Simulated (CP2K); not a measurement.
# Nitryl fluoride: bond lengths and angles

Nitryl fluoride (NO₂F), its geometry optimised with PBE in CP2K.

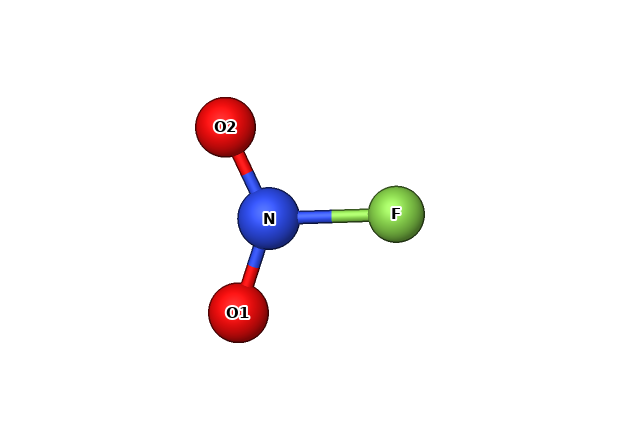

All atoms lie in one plane, to within 0.01 Å. Among the bonds the shortest is an N–O bond with 1.193 Å, the longest an F–N bond with 1.528 Å.

| bond | length (Å) |
| --- | --- |
| F–N | 1.528 |
| N–O1 | 1.193 |
| N–O2 | 1.193 |

| angle | degrees |
| --- | --- |
| F–N–O1 | 111.3 |
| F–N–O2 | 112.0 |
| O1–N–O2 | 136.7 |

Measured cost: 71 s on 2 threads of AMD EPYC 9R14 (Zen 4), shared host (CP2K, relaxation, PBE, FNO2, 4 atoms, basis TZV2P-MOLOPT).
